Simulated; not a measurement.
# AsPb: from a guess to a relaxed structure

Aim: relax a trial structure of AsPb and see where it ends.

Program: an electronic-structure code. Level of theory: DFT PBE, scalar-relativistic, plane waves, PAW. These are calculated values, not measurements.

## 1. The structure to begin with

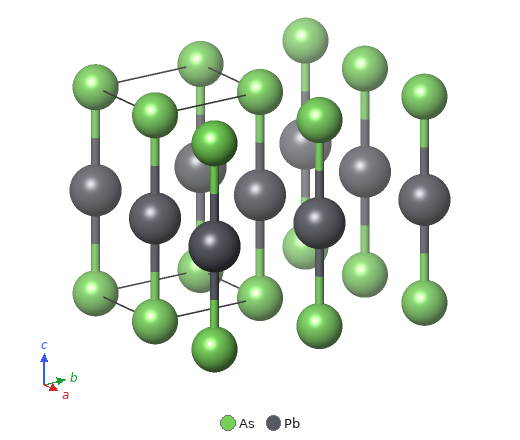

The starting structure, seen slightly off an axis (arsenic green, lead dark grey). 2×2×1 cells are drawn. Atoms on the faces are drawn again on the opposite ones.

Coordinates:

```cif
data_structure
_symmetry_space_group_name_H-M 'P6/mmm'
_symmetry_Int_Tables_number 191
_cell_length_a 3.8282
_cell_length_b 3.8282
_cell_length_c 4.8164
_cell_angle_alpha 90.000
_cell_angle_beta 90.000
_cell_angle_gamma 120.000
_cell_volume 61.13
loop_
_atom_site_label
_atom_site_type_symbol
_atom_site_symmetry_multiplicity
_atom_site_Wyckoff_symbol
_atom_site_fract_x
_atom_site_fract_y
_atom_site_fract_z
_atom_site_occupancy
As1 As 1 a 0.00000 0.00000 0.00000 1
Pb1 Pb 1 b 0.00000 0.00000 0.50000 1
```

A structure generator made this guess: random cell by space group and Wyckoff sites (P6/mmm, No. 191). Its size is a rough estimate.

## 2. The guess as it stands, on a coarse mesh

File input.yaml:

```yaml
crystal:
  lattice:
    - [3.82822455, 0.0, 0.0]
    - [-1.91411228, 3.31533971, 0.0]
    - [0.0, 0.0, 4.81640125]
  atoms:
    - { symbol: As, position: [0.0, 0.0, 0.0] }
    - { symbol: Pb, position: [0.0, 0.0, 0.5] }
basis:
  ecutwfc: 420
kpoints:
  mp_grid: { grid: [6, 6, 4] }
hamiltonian:
  xc: pbe
scf:
  occupations: { method: gaussian, width: 0.1 }
  lower_state_search: "off"
output:
  forces: true
  stress: true
  eigenvalues: true
```

The run is started by

```bash
$ dft run input.yaml --threads 1 --pin off --max-ram 2560MiB --backend cpu --events-out ev --progress --plain --runs-dir out
```

Log (excerpt; [...] marks lines left out):

```text
Warning: RAYON_NUM_THREADS=1 ignored (pool sized by the plan → 1); use --threads N
[...]
Pseudopotentials: kind: paw
Pseudopotential: As, paw, valence charge 15, recommended cutoff 420 eV (normal), As.paw
Pseudopotential: Pb, paw, valence charge 14, recommended cutoff 420 eV (normal), Pb.paw
Functional definition: PBE
[...]
Crystal: 2 atoms, lattice volume = 61.129 Å³
Basis set: ecut = 420 eV, 1193 PW (Γ), exchange–correlation on 54×54×72 points (8 copies of the dense FFT grid, shifted against one another)
Bands: 19, of which v1, the nominal top of the filled ones, is band 15 counted from 1 (14 counted from 0)
Symmetry: 24 space group operations
Space group: P6/mmm (ITA 191), of the structure as read, at distance tolerance 3.9e-5 Å
k-points: 21 of 144
[...]
SCF iter   1: F=—  HF=-16759.843812 eV  |F-HF|=—  |Δ(HF+E_count)|=         —  Δρ=5.33e-3  dr2=5.12e-2  ethr=1.77e-3  ⟨swp⟩=6.8  Hψ=2194  notcnv=0
[...]
SCF iter   7: F=-16759.833507 eV  HF=-16759.833507 eV  |F-HF|=7.79e-9  |Δ(HF+E_count)|=   3.05e-7  Δρ=7.95e-6  dr2=2.70e-8  ethr=3.45e-10  ⟨swp⟩=6.4  Hψ=2048  notcnv=0
[...]
SCF converged after 7 iterations
Free energy (F): -16759.833507 eV
[...]
E sigma→0 (E₀):  -16759.825119 eV
Entropy (-TS):   -0.016777 eV (-8.388 meV/atom)
Fermi energy:    7.958821 eV
[...]
--- Forces (eV/Å), atoms counted from 1 ---
  atom   1  As    -0.00000000     0.00000000     0.00000000
  atom   2  Pb     0.00000000     0.00000000     0.00000000
[...]
--- Stress (GPa, compression-positive) ---
       -2.834995       0.000000       0.000000
        0.000000      -2.834995       0.000000
        0.000000       0.000000      42.655857
  P = ⅓ Tr σ = 12.3286 GPa (123.286 kbar)
--- Band table (eV; the first three rows and the last of 21) ---
  k-point 0: bands = ["-27.5715", "-27.5002", "-27.5002", "-27.4152", "-27.4152", "-9.6646", "-9.0354", "-9.0354", "-8.9980", "-8.9980", "-4.3616", "2.2433", "3.1601", "8.3283", "8.3283", "13.0047", "14.7765", "14.7765", "16.3615"]
[...]
```

It took 2.9 s on 1 thread of Arm Neoverse V1, shared host; peak memory 0.31 GiB.

Read-out: pressure 12.3 GPa, largest force 0.00 eV/Å, gap on this mesh none (metal). A guess like this is first relaxed loosely on the coarse mesh.

## 3. Rough relaxation on the coarse mesh

Edit input.yaml of step 2 so:

```diff
@@ -21 +21,6 @@
   eigenvalues: true
+relax:
+  adjacent_minimum: "off"
+  f_tol: 0.04
+  max_steps: 70
+  cell: { stress_tol: 0.4 }
```

The run is started by

```bash
$ dft run input.yaml --threads 1 --pin off --max-ram 2560MiB --backend cpu --events-out ev --progress --plain --runs-dir out
```

Log:

```text
Warning: RAYON_NUM_THREADS=1 ignored (pool sized by the plan → 1); use --threads N
Engine: dft, aarch64-unknown-linux-gnu
[... 4 set-up lines as earlier in the session ...]
  parameter kappa = 0.804
  parameter beta = 0.06672455060314922
  exchange = pbe_x(kappa = kappa, mu = beta*pi^2/3)
  correlation = pbe_c(beta = beta)
Crystal: 2 atoms, lattice volume = 61.129 Å³
Basis set: ecut = 420 eV, 1193 PW (Γ), exchange–correlation on 54×54×72 points (8 copies of the dense FFT grid, shifted against one another)
Bands: 19, of which v1, the nominal top of the filled ones, is band 15 counted from 1 (14 counted from 0)
[... 2 set-up lines as earlier in the session ...]
k-points: 21 of 144
Non-local potential: As, projectors of the file, l = 0: 2, l = 1: 2, l = 2: 3, l = 3: 1
Non-local potential: Pb, projectors of the file, l = 0: 2, l = 1: 2, l = 2: 2, l = 3: 2
PAW form: soft (Blöchl's): semilocal exchange-correlation on the pseudo side does not see the compensation charge
PAW one-centre angular grid: As, 590 points (default); XC on 64 Gauss nodes
PAW one-centre angular grid: Pb, 590 points (default); XC on 64 Gauss nodes
Initial density: superposition of atomic densities (neutral atoms: chi_scale 0, normalization atom), corrected by the library's trained network
Initial wavefunctions: pseudopotential atomic-orbital guess
Functional: x = pbe(κ = 0.804, μ = 0.2195149727645171), c = pbe(β = 0.06672455060314922)
SCF iter   1: F=—  HF=-16759.843812 eV  |F-HF|=—  |Δ(HF+E_count)|=         —  Δρ=5.33e-3  dr2=5.12e-2  ethr=1.77e-3  ⟨swp⟩=6.8  Hψ=2194  notcnv=0
preconditioner: auto → Kerker (q_TF=auto, 2.409 Å⁻¹)  [metal: Δε(μ)=0.064 eV  Ē_g=15.712 eV  σ=0.100 eV  W_gap=0.35  n_scr=20 (ndim 8)  ℏωp=20.7 eV  f_vac=0.000  D(μ)=3.74/eV (n_scr^D=40)]
SCF iter   2: F=—  HF=-16759.835686 eV  |F-HF|=—  |Δ(HF+E_count)|=   8.13e-3  Δρ=2.87e-3  dr2=1.16e-2  ethr=1.76e-4  ⟨swp⟩=1.5  Hψ=594  notcnv=0
SCF iter   3: F=—  HF=-16759.833684 eV  |F-HF|=—  |Δ(HF+E_count)|=   2.00e-3  Δρ=8.10e-4  dr2=8.68e-4  ethr=3.99e-5  ⟨swp⟩=2.6  Hψ=690  notcnv=0
SCF iter   4: F=—  HF=-16759.833486 eV  |F-HF|=—  |Δ(HF+E_count)|=   1.98e-4  Δρ=4.27e-4  dr2=1.83e-4  ethr=2.99e-6  ⟨swp⟩=2.0  Hψ=696  notcnv=0
SCF iter   5: F=—  HF=-16759.833503 eV  |F-HF|=—  |Δ(HF+E_count)|=   1.65e-5  Δρ=1.59e-4  dr2=3.54e-5  ethr=6.29e-7  ⟨swp⟩=2.3  Hψ=585  notcnv=0
SCF iter   6: F=—  HF=-16759.833507 eV  |F-HF|=—  |Δ(HF+E_count)|=   4.32e-6  Δρ=3.75e-5  dr2=1.16e-6  ethr=1.22e-7  ⟨swp⟩=2.0  Hψ=500  notcnv=0
SCF iter   7: F=-16759.833507 eV  HF=-16759.833507 eV  |F-HF|=7.75e-9  |Δ(HF+E_count)|=   3.05e-7  Δρ=7.95e-6  dr2=2.70e-8  ethr=3.45e-10  ⟨swp⟩=6.4  Hψ=2047  notcnv=0
SCF 1 converged in 7 iterations: F = -16759.833507 eV  dr2 = 2.70e-8
relax step   1: F+E_penalty+E_count = -16759.83350728 eV  Δ(F+E_penalty+E_count) = +0.000e0 eV  max|allowed force component| = 5.752e-32 eV/Å  Δτ_max = 0.0000 Å  P = +12.329 GPa  Ω = 61.129 Å³  (7 SCF iters, dr2 threshold 1.00e-7 eV, accepted)
Crystal: 2 atoms, lattice volume = 63.512 Å³
Basis set: ecut = 420 eV, 1253 PW (Γ), exchange–correlation on 54×54×72 points (8 copies of the dense FFT grid, shifted against one another)
Initial density: handed on by an earlier stage of this run
Initial wavefunctions: those handed on with the density
iter 1 solved again at ethr=1.92e-4 eV; its pass at ethr=3.10e-3 eV (dr2=5.55e-2 eV) is discarded
SCF iter   1: F=—  HF=-16760.525480 eV  |F-HF|=—  |Δ(HF+E_count)|=         —  Δρ=5.82e-3  dr2=5.57e-2  ethr=1.92e-4  ⟨swp⟩=1.2  Hψ=2683  notcnv=0
preconditioner: auto → Kerker (q_TF=auto, 2.394 Å⁻¹)  [metal: Δε(μ)=0.055 eV  Ē_g=15.483 eV  σ=0.100 eV  W_gap=0.30  n_scr=20 (ndim 8)  ℏωp=20.3 eV  f_vac=0.000  D(μ)=3.68/eV (n_scr^D=34)]
SCF iter   2: F=—  HF=-16760.516258 eV  |F-HF|=—  |Δ(HF+E_count)|=   9.22e-3  Δρ=2.86e-3  dr2=9.52e-3  ethr=1.92e-4  ⟨swp⟩=1.2  Hψ=405  notcnv=0
SCF iter   3: F=—  HF=-16760.514670 eV  |F-HF|=—  |Δ(HF+E_count)|=   1.59e-3  Δρ=8.05e-4  dr2=3.90e-4  ethr=3.28e-5  ⟨swp⟩=2.8  Hψ=725  notcnv=0
SCF iter   4: F=—  HF=-16760.514578 eV  |F-HF|=—  |Δ(HF+E_count)|=   9.14e-5  Δρ=2.95e-4  dr2=8.76e-5  ethr=1.35e-6  ⟨swp⟩=2.0  Hψ=690  notcnv=0
SCF iter   5: F=—  HF=-16760.514553 eV  |F-HF|=—  |Δ(HF+E_count)|=   2.57e-5  Δρ=9.67e-5  dr2=9.22e-6  ethr=3.02e-7  ⟨swp⟩=2.0  Hψ=702  notcnv=0
SCF iter   6: F=—  HF=-16760.514554 eV  |F-HF|=—  |Δ(HF+E_count)|=   8.21e-7  Δρ=1.99e-5  dr2=3.38e-7  ethr=3.18e-8  ⟨swp⟩=2.5  Hψ=554  notcnv=0
SCF iter   7: F=-16760.514554 eV  HF=-16760.514554 eV  |F-HF|=3.14e-8  |Δ(HF+E_count)|=   1.55e-7  Δρ=6.74e-6  dr2=2.73e-8  ethr=6.90e-10  ⟨swp⟩=7.2  Hψ=1904  notcnv=0
SCF 2 converged in 7 iterations: F = -16760.514554 eV  dr2 = 2.73e-8
relax step   2: F+E_penalty+E_count = -16760.51455372 eV  Δ(F+E_penalty+E_count) = -6.810e-1 eV  max|allowed force component| = 7.168e-28 eV/Å  Δτ_max = 0.0000 Å  P = +7.370 GPa  Ω = 63.512 Å³  energy of the carried Pulay correction = -2.693e-4 eV  (7 SCF iters, dr2 threshold 2.00e-7 eV, accepted)
Crystal: 2 atoms, lattice volume = 64.815 Å³
Basis set: ecut = 420 eV, 1265 PW (Γ), exchange–correlation on 54×54×72 points (8 copies of the dense FFT grid, shifted against one another)
iter 1 solved again at ethr=2.76e-4 eV; its pass at ethr=3.10e-3 eV (dr2=8.00e-2 eV) is discarded
SCF iter   1: F=—  HF=-16761.007652 eV  |F-HF|=—  |Δ(HF+E_count)|=         —  Δρ=5.80e-3  dr2=8.05e-2  ethr=2.76e-4  ⟨swp⟩=1.1  Hψ=2696  notcnv=0
preconditioner: auto → Resta (q_TF=auto, 2.386 Å⁻¹)  ε∞=2.7  [insulator: Δε(μ)=0.124 eV  Ē_g=15.224 eV  σ=0.100 eV  W_gap=0.57  n_scr=22 (ndim 8)  ℏωp=20.1 eV  f_vac=0.000  D(μ)=1.48/eV (n_scr^D=8)  ε∞_Penn≈2.7]
SCF iter   2: F=—  HF=-16760.991245 eV  |F-HF|=—  |Δ(HF+E_count)|=   1.64e-2  Δρ=1.81e-3  dr2=3.26e-3  ethr=2.76e-4  ⟨swp⟩=2.0  Hψ=547  notcnv=0
preconditioner: auto → Kerker (q_TF=auto, 2.386 Å⁻¹)  [metal: Δε(μ)=0.126 eV  Ē_g=15.153 eV  σ=0.100 eV  W_gap=0.48  n_scr=22 (ndim 8)  ℏωp=20.1 eV  f_vac=0.000  D(μ)=0.61/eV (n_scr^D=2)]
SCF iter   3: F=—  HF=-16760.990609 eV  |F-HF|=—  |Δ(HF+E_count)|=   6.35e-4  Δρ=1.21e-3  dr2=1.68e-3  ethr=1.12e-5  ⟨swp⟩=2.0  Hψ=597  notcnv=0
SCF iter   4: F=—  HF=-16760.990306 eV  |F-HF|=—  |Δ(HF+E_count)|=   3.03e-4  Δρ=5.34e-4  dr2=4.08e-4  ethr=5.79e-6  ⟨swp⟩=2.9  Hψ=691  notcnv=0
SCF iter   5: F=—  HF=-16760.990205 eV  |F-HF|=—  |Δ(HF+E_count)|=   1.02e-4  Δρ=1.81e-4  dr2=2.71e-5  ethr=1.41e-6  ⟨swp⟩=2.0  Hψ=682  notcnv=0
SCF iter   6: F=—  HF=-16760.990220 eV  |F-HF|=—  |Δ(HF+E_count)|=   1.51e-5  Δρ=3.48e-5  dr2=1.00e-6  ethr=9.35e-8  ⟨swp⟩=2.0  Hψ=689  notcnv=0
SCF iter   7: F=-16760.990220 eV  HF=-16760.990220 eV  |F-HF|=4.24e-9  |Δ(HF+E_count)|=   6.98e-8  Δρ=9.74e-6  dr2=1.28e-7  ethr=6.90e-10  ⟨swp⟩=7.5  Hψ=2153  notcnv=0
SCF 3 converged in 7 iterations: F = -16760.990220 eV  dr2 = 1.28e-7
relax step   3: F+E_penalty+E_count = -16760.99021957 eV  Δ(F+E_penalty+E_count) = -4.757e-1 eV  max|allowed force component| = 4.930e-32 eV/Å  Δτ_max = 0.0000 Å  P = +1.656 GPa  Ω = 64.815 Å³  energy of the carried Pulay correction = -3.996e-4 eV  (7 SCF iters, dr2 threshold 2.00e-7 eV, accepted)
[... 12 lines left out ...]
relax step   4: F+E_penalty+E_count = -16761.39882167 eV  Δ(F+E_penalty+E_count) = -4.086e-1 eV  max|allowed force component| = 4.622e-32 eV/Å  Δτ_max = 0.0000 Å  P = -1.763 GPa  Ω = 61.424 Å³  energy of the carried Pulay correction = +3.802e-5 eV  (7 SCF iters, dr2 threshold 2.00e-7 eV, accepted)
[... 11 lines left out ...]
relax step   5: F+E_penalty+E_count = -16761.72779233 eV  Δ(F+E_penalty+E_count) = -3.290e-1 eV  max|allowed force component| = 2.104e-29 eV/Å  Δτ_max = 0.0000 Å  P = -1.836 GPa  Ω = 56.680 Å³  energy of the carried Pulay correction = +6.703e-4 eV  (6 SCF iters, dr2 threshold 2.00e-7 eV, accepted)
[... 12 lines left out ...]
relax step   6: F+E_penalty+E_count = -16761.84213871 eV  Δ(F+E_penalty+E_count) = -1.143e-1 eV  max|allowed force component| = 3.287e-32 eV/Å  Δτ_max = 0.0000 Å  P = +1.558 GPa  Ω = 51.738 Å³  energy of the carried Pulay correction = +1.379e-3 eV  (6 SCF iters, dr2 threshold 2.00e-7 eV, accepted)
[... 12 lines left out ...]
relax step   7: F+E_penalty+E_count = -16761.84819429 eV  Δ(F+E_penalty+E_count) = -6.056e-3 eV  max|allowed force component| = 3.894e-28 eV/Å  Δτ_max = 0.0000 Å  P = -0.222 GPa  Ω = 53.257 Å³  energy of the carried Pulay correction = +1.166e-3 eV  (6 SCF iters, dr2 threshold 2.00e-7 eV, accepted)
[... 12 lines left out ...]
relax step   8: F+E_penalty+E_count = -16761.85786422 eV  Δ(F+E_penalty+E_count) = -9.670e-3 eV  max|allowed force component| = 3.890e-28 eV/Å  Δτ_max = 0.0000 Å  P = +0.118 GPa  Ω = 53.257 Å³  stress off target by 8.70e-1 GPa  SCF on the basis re-selected at this cell (its energy is not comparable with the rows above)  (6 SCF iters)
[... 11 lines left out ...]
relax step   9: F+E_penalty+E_count = -16761.85905100 eV  Δ(F+E_penalty+E_count) = -1.187e-3 eV  max|allowed force component| = 8.217e-33 eV/Å  Δτ_max = 0.0000 Å  P = +0.101 GPa  Ω = 53.286 Å³  energy of the carried Pulay correction = -2.806e-6 eV  (5 SCF iters, dr2 threshold 2.00e-7 eV, accepted)
iter 1 solved again at ethr=1.47e-7 eV; its pass at ethr=3.10e-3 eV (dr2=4.26e-5 eV) is discarded
SCF iter   1: F=—  HF=-16761.859045 eV  |F-HF|=—  |Δ(HF+E_count)|=         —  Δρ=7.41e-6  dr2=2.28e-8  ethr=1.47e-7  ⟨swp⟩=3.2  Hψ=2929  notcnv=0
preconditioner: auto → none  [insulator: Δε(μ)=0.113 eV  Ē_g=15.647 eV  σ=0.100 eV  W_gap=0.50  n_scr=10 (ndim 8)  ℏωp=22.2 eV  f_vac=0.000  D(μ)=1.80/eV (n_scr^D=10)  ε∞_Penn≈3.0]
SCF iter   2: F=—  HF=-16761.859051 eV  |F-HF|=—  |Δ(HF+E_count)|=   5.90e-6  Δρ=3.74e-6  dr2=3.57e-9  ethr=7.85e-11  ⟨swp⟩=2.5  Hψ=768  notcnv=0
iter 3 did not close the SCF: its close was put off for the readings that it lacked (scf_convergence_deferred on its scf_iter line)
SCF iter   3: F=-16761.859051 eV  HF=-16761.859051 eV  |F-HF|=1.37e-9  |Δ(HF+E_count)|=   7.83e-9  Δρ=1.36e-6  dr2=3.83e-10  ethr=1.23e-11  ⟨swp⟩=2.0  Hψ=484  notcnv=0
iter 4 did not close the SCF: its close was put off for the readings that it lacked (scf_convergence_deferred on its scf_iter line)
SCF iter   4: F=-16761.859051 eV  HF=-16761.859051 eV  |F-HF|=1.09e-11  |Δ(HF+E_count)|=   1.41e-9  Δρ=1.26e-7  dr2=3.88e-12  ethr=1.32e-12  ⟨swp⟩=2.0  Hψ=492  notcnv=0
iter 5 did not close the SCF: its close was put off for the readings that it lacked (scf_convergence_deferred on its scf_iter line)
SCF iter   5: F=-16761.859051 eV  HF=-16761.859051 eV  |F-HF|=3.64e-12  |Δ(HF+E_count)|=    0.00e0  Δρ=2.13e-8  dr2=1.33e-13  ethr=1.00e-12  ⟨swp⟩=1.0  Hψ=399  notcnv=0
iter 6 did not close the SCF: its close was put off for the readings that it lacked (scf_convergence_deferred on its scf_iter line)
SCF iter   6: F=-16761.859051 eV  HF=-16761.859051 eV  |F-HF|=7.28e-12  |Δ(HF+E_count)|=  3.64e-12  Δρ=6.07e-9  dr2=1.32e-14  ethr=1.00e-12  ⟨swp⟩=1.0  Hψ=399  notcnv=0
SCF iter   7: F=-16761.859051 eV  HF=-16761.859051 eV  |F-HF|=0.00e0  |Δ(HF+E_count)|=    0.00e0  Δρ=1.36e-9  dr2=6.06e-16  ethr=1.00e-12  ⟨swp⟩=1.9  Hψ=1186  notcnv=0
SCF 10 converged in 7 iterations: F = -16761.859051 eV  dr2 = 6.06e-16
relax step  10: F+E_penalty+E_count = -16761.85905072 eV  Δ(F+E_penalty+E_count) = +2.841e-7 eV  max|allowed force component| = 1.335e-32 eV/Å  Δτ_max = 0.0000 Å  P = +0.101 GPa  Ω = 53.286 Å³  stress off target by 1.84e-1 GPa  SCF on the basis re-selected at this cell (its energy is not comparable with the rows above)  (7 SCF iters)
basis re-selected at this cell: Δ(F+E_penalty+E_count) = +2.841e-7 eV, ΔP = +0.000 GPa vs the last step (what re-selecting the basis moved, of the pressure what is left beyond the Pulay correction that the steps carried, after the strain that the cell walked since its last selection, with what the two solves' SCF thresholds leave and, on support functions, any second-order correction that the steps lacked; it is no measure of the basis error at this ecutwfc). This SCF's stress stands 1.84e-1 GPa from its target on what of the cell is left free (relax.cell.stress_tol is 4.00e-1 GPa) and its largest allowed force component is 1.34e-32 eV/Å (relax.f_tol is 4.00e-2 eV/Å): within both
SCF converged after 7 iterations
Free energy (F): -16761.859051 eV
Harris-Foulkes:  -16761.859051 eV  (|F-HF|=0.00e0)
Internal energy: -16761.850049 eV  (E = F + TS)
E sigma→0 (E₀):  -16761.854550 eV
Entropy (-TS):   -0.009001 eV (-4.501 meV/atom)
Fermi energy:    9.937643 eV
--- Per-component energies (eV) ---
  E_band       = -282.079787
  E_kinetic    = 390.626369
  E_local      = -2743.729368  (includes V_loc(G=0)·N_el)
  E_nonlocal   = -321.159225
  E_hartree    = 1352.937882
  E_xc         = -298.881779
  E_vxc        = -210.308865  (∫ρ·V_xc dr)
  E_paw        = -12241.115529  (= ΣΔE_a)
  E_vpaw       = -103.384518  (= ΣTr[D̂ρ^β])
  E_aug_tail   = 0.000057  (compensation charges beyond the density's cutoff)
  E_ewald      = -2900.528456
  E_smearing   = -0.009001  (= −TS)
  E_closure    = -0.000000  (closes the sum)
  Σ components = -16761.859051   (vs F -16761.859051, Δ=0.00e0)
--- Forces (eV/Å), atoms counted from 1 ---
  atom   1  As     0.00000000    -0.00000000     0.00000000
  atom   2  Pb     0.00000000     0.00000000     0.00000000
  max |Σ_I F_I| component: 1.44e-32 eV/Å
--- Stress (GPa, compression-positive) ---
        0.058882       0.000000       0.000000
        0.000000       0.058882       0.000000
        0.000000       0.000000       0.183998
  P = ⅓ Tr σ = 0.1006 GPa (1.006 kbar)
--- Band table (eV; the first three rows and the last of 21) ---
  k-point 0: bands = ["-25.6882", "-25.6882", "-25.6402", "-25.6402", "-25.6380", "-7.1410", "-7.0266", "-7.0266", "-6.7043", "-6.7043", "-2.5809", "0.3853", "5.0783", "13.7686", "13.7686", "14.7771", "19.3477", "19.6490", "19.6490"]
  k-point 1: bands = ["-25.6882", "-25.6882", "-25.6402", "-25.6402", "-25.6379", "-7.1336", "-7.0266", "-7.0266", "-6.7045", "-6.7045", "-2.3441", "-0.3422", "6.4002", "12.5604", "13.8419", "13.8419", "19.2643", "19.2643", "19.3542"]
  k-point 2: bands = ["-25.6883", "-25.6883", "-25.6402", "-25.6402", "-25.6378", "-7.1263", "-7.0266", "-7.0266", "-6.7048", "-6.7048", "-1.8659", "-1.1913", "8.9519", "9.5089", "13.9200", "13.9200", "18.9243", "18.9243", "19.2678"]
  k-point 20: bands = ["-25.6804", "-25.6804", "-25.6442", "-25.6442", "-25.6291", "-6.8898", "-6.8898", "-6.8395", "-6.8395", "-6.7724", "0.9050", "3.3485", "7.6418", "7.6418", "8.6380", "8.6380", "11.6854", "13.7793", "18.3885"]
--- Relaxed structure (8 steps of the walk, 8 accepted, 2 SCFs on fresh bases) ---
  F+E_penalty+E_count = -16761.85905072 eV   max|allowed force component| = 1.335e-32 eV/Å   (the final SCF, on the basis selected at the relaxed cell)
  cell:  # Å, volume = 53.2856 Å³
    - [3.2310338128468996, 2.4364274466331165e-9, 0.0]
    - [-1.615516908533458, 2.798157361193697, 0.0]
    - [0.0, 0.0, 5.893811929230919]
  atoms:
    - { symbol: As, position: [-7.99148626651045e-46, 2.6417119182325406e-45, 0.0] }
    - { symbol: Pb, position: [7.99148626651045e-46, -2.6417119182325406e-45, 0.5] }
```

It took 20 s on 1 thread of Arm Neoverse V1, shared host; peak memory 0.33 GiB.

Relaxation path:

```csv
step,E - E(step 1) (eV/cell),largest force component (eV/Å),pressure (GPa),volume (Å³)
1,0.0000,0.0000,12.33,61.13
2,-0.6810,0.0000,7.37,63.51
3,-1.1567,0.0000,1.66,64.81
4,-1.5653,0.0000,-1.76,61.42
5,-1.8943,0.0000,-1.84,56.68
6,-2.0086,0.0000,1.56,51.74
7,-2.0147,0.0000,-0.22,53.26
8,-2.0244,0.0000,0.12,53.26
9,-2.0255,0.0000,0.10,53.29
10,-2.0255,0.0000,0.10,53.29
```

Step 1 is the start. Steps 8, 10 each repeat the geometry before them on a plane-wave basis chosen anew, so the energy can jump there without any move.

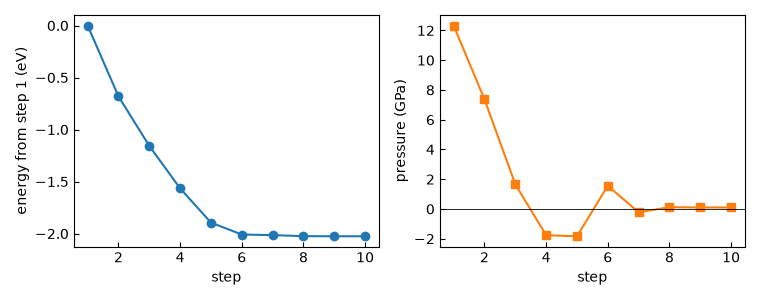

Energy and pressure along the relaxation.

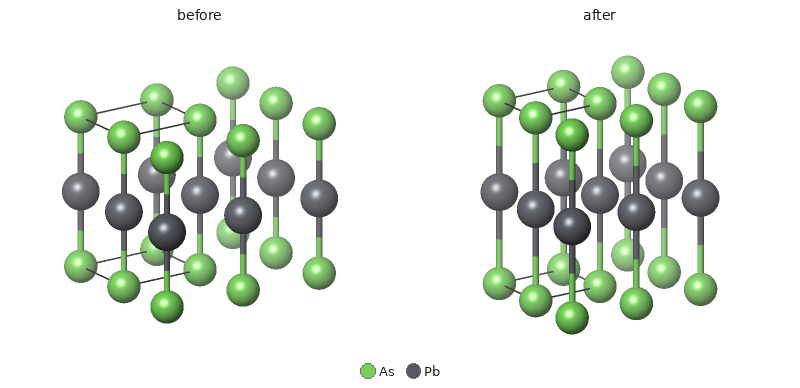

Before and after, at one scale.

|  | before | after | change |
| --- | --- | --- | --- |
| a (Å) | 3.828 | 3.231 | -15.6 % |
| b (Å) | 3.828 | 3.231 | -15.6 % |
| c (Å) | 4.816 | 5.894 | +22.4 % |
| volume (Å³/atom) | 30.56 | 26.64 | -12.8 % |
| shortest distance (Å) | 2.408 | 2.947 | +22.4 % |
| space group (0.01 Å) | P6/mmm | P6/mmm | same |

Forces and stress were held to the start's 24 operations: a distortion of lower symmetry was not tested.

(Continued in part 2 of 2.)
